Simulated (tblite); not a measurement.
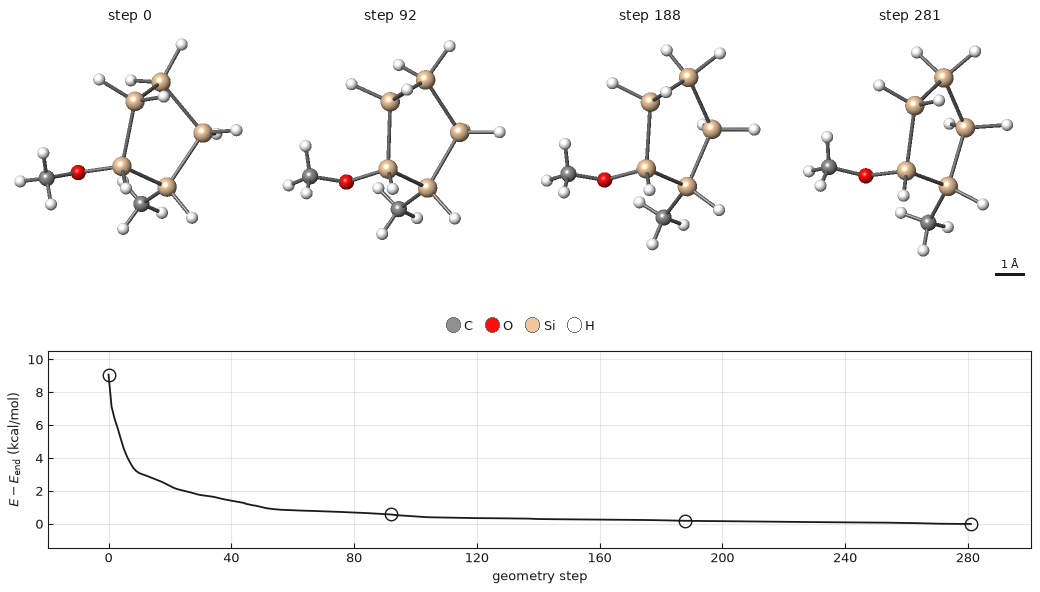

Frames of a relaxation of C₂H₁₄OSi₅, marked on the history of the run. A ball-and-stick model, seen from a free direction.

All numbers below come from GFN2-xTB geometry optimisation, gas phase (tblite). 

Q: What happens along the run?

A: Over 281 geometry steps the energy falls by 9.08 kcal/mol. An H atom moves most after the best rigid fit: 1.72 Å. By element the largest moves are H 1.72 Å, Si 0.80 Å, C 0.75 Å, O 0.29 Å. Near-neighbour distances that change, for instance: C–Si 1.847 → 1.907 Å, C–O 1.434 → 1.389 Å, Si–Si 2.317 → 2.348 Å, H–Si 1.497 → 1.475 Å. Bond angles that change, for instance: O–Si–Si 109.1° → 97.6°, Si–Si–H 110.4° → 120.7°, C–O–Si 119.1° → 127.3°. Among other motions, torsion angles change about Si–Si by about 45°, Si–Si by about 45°, Si–Si by about 30°. Cost: 13 s on 1 thread of Intel(R) Xeon(R) Processor @ 2.50GHz, on a shared host. From step 0 to 92: H atoms move most (0.69 Å), energy −8.50 kcal/mol. From step 92 to 188: an H atom moves most (0.77 Å), energy −0.38 kcal/mol. From step 188 to 281: an H atom moves most (0.60 Å), energy −0.19 kcal/mol.
